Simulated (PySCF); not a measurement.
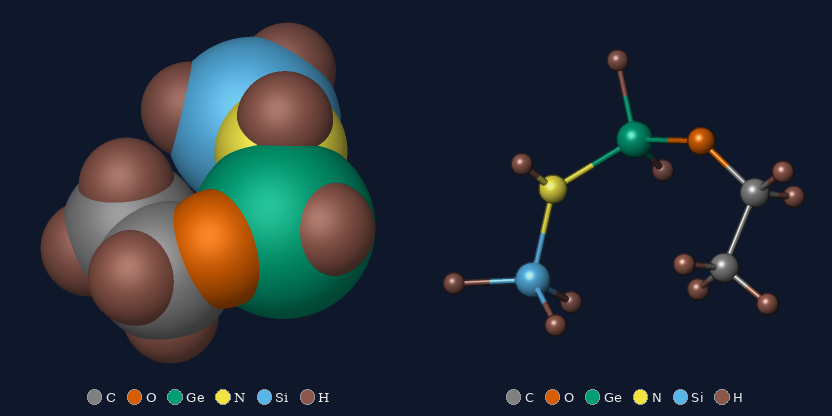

The same structure drawn twice, from different directions.

Computed geometry: GFN2-xTB optimisation. No frequency run is at hand to confirm it as a minimum.

Question: Count the atoms of each element.

Answer: C2H11GeNOSi, 17 atoms: 2 carbon, 11 hydrogen, 1 germanium, 1 nitrogen, 1 oxygen and 1 silicon.

Question: Name some functional groups or characteristic bonds that it holds.

Answer: Among them: Si–H bond, Si–N bond.

Question: Give a SMILES string for it.

Answer: CC[O][GeH2][NH][SiH3]

More results for the same structure follow; atom numbers are the same in all pictures, views and colours differ.

**Symmetry**

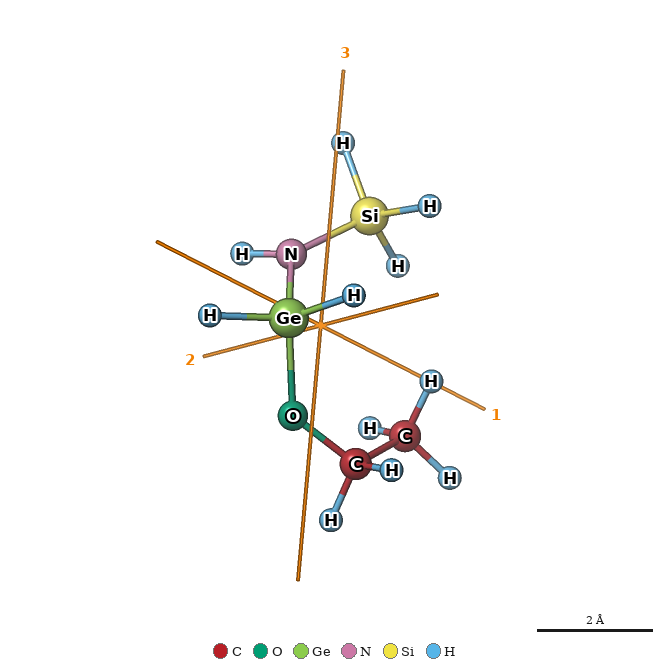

The three principal axes of inertia are drawn and numbered. Depth is shown by fading: the farther an atom, the more it takes the colour of the background. No frequency run is at hand to confirm it as a minimum. Masses are those of the most abundant isotopes; constants are for the rigid equilibrium geometry.

Question: Which line is the a axis (least moment of inertia), which b and which c?

Answer: a is line 3, b is line 1, c is line 2; the moments are 227, 375, 563 u Å².

Question: What kind of rotor is it, and what are its rotational constants in GHz?

Answer: An asymmetric top (C1): A = 2.23, B = 1.35, C = 0.898 GHz. Ray's parameter κ is −0.32, nearer the prolate limit.

**Dipole moment**

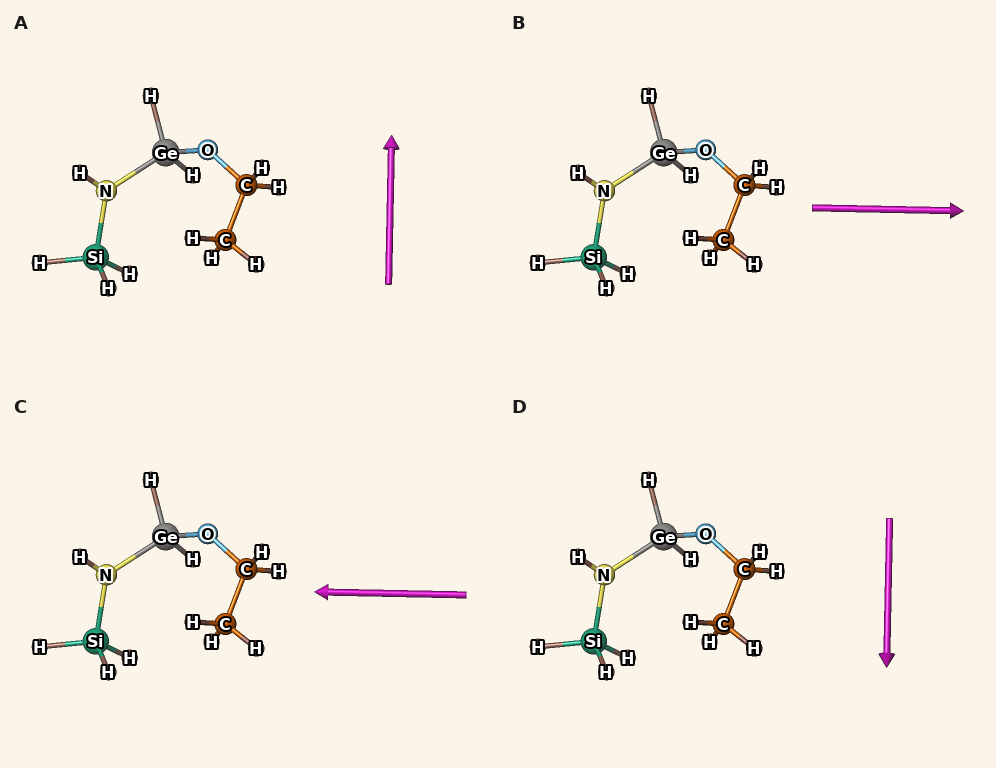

The same molecule four times, each with an arrow. No frequency run is at hand to confirm it as a minimum. Method: B3LYP/pcJ-1 (pcSseg-1 on Ge), gas phase (PySCF 2.14.0).

Question: Which arrow points along the dipole moment, from the negative to the positive end?

Answer: D. The dipole moment is 0.59 D.

**Spin–spin coupling**

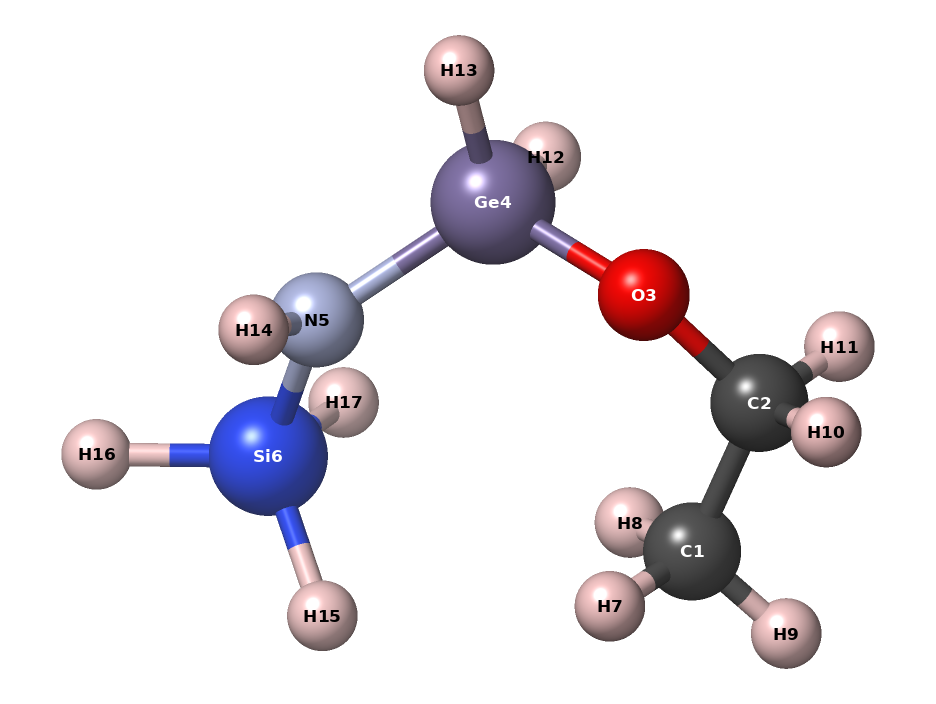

No frequency run is at hand to confirm it as a minimum. Properties computed with B3LYP/pcJ-1 (pcSseg-1 on Ge) indirect spin-spin coupling, non-relativistic, gas phase (PySCF 2.14.0). Isotopes: 13C, 1H, 15N, 17O, 29Si.

Give the spin–spin coupling constants of these pairs, with the number of bonds between them: N5/H14, N5/Si6, Si6/H17, Si6/H16, O3/N5, N5/H15, N5/H17, Si6/H14, Si6/H12.

| pair | bonds apart | J (Hz) |
| --- | --- | --- |
| N5, H14 | 1 | −75.7 |
| N5, Si6 | 1 | 10.5 |
| Si6, H17 | 1 | −219.7 |
| Si6, H16 | 1 | −221.5 |
| O3, N5 | 2 | 0.8 |
| N5, H15 | 2 | −2.8 |
| N5, H17 | 2 | −6.4 |
| Si6, H14 | 2 | 0.9 |
| Si6, H12 | 3 | −1.1 |

**Quadrupole coupling**

No frequency run is at hand to confirm it as a minimum. Electric field gradients from the ground-state density, B3LYP/pcJ-1 (pcSseg-1 on Ge) (PySCF 2.14.0), non-relativistic apart from any core potentials.

Give the largest field-gradient component, the quadrupole coupling constant and the asymmetry for 17O at O3 (Q = −25.6 mb), 73Ge at Ge4 (Q = −196 mb), 14N at N5 (Q = 20.44 mb).

| atom | V_zz (a.u.) | e²qQ/h (MHz) | η |
| --- | --- | --- | --- |
| O3 | 1.787 | −10.75 | 0.43 |
| Ge4 | −1.122 | 51.7 | 0.73 |
| N5 | −0.803 | −3.86 | 0.35 |

The geometry is semi-empirical. Around Ge, Si such bond lengths and angles can be off by a tenth of an ångström or more and by several degrees, and values that hang on the shape move with them.

Cost: the PySCF run behind this (17 atoms in its input) took 2.6 min of wall time on one thread (processor not recorded).
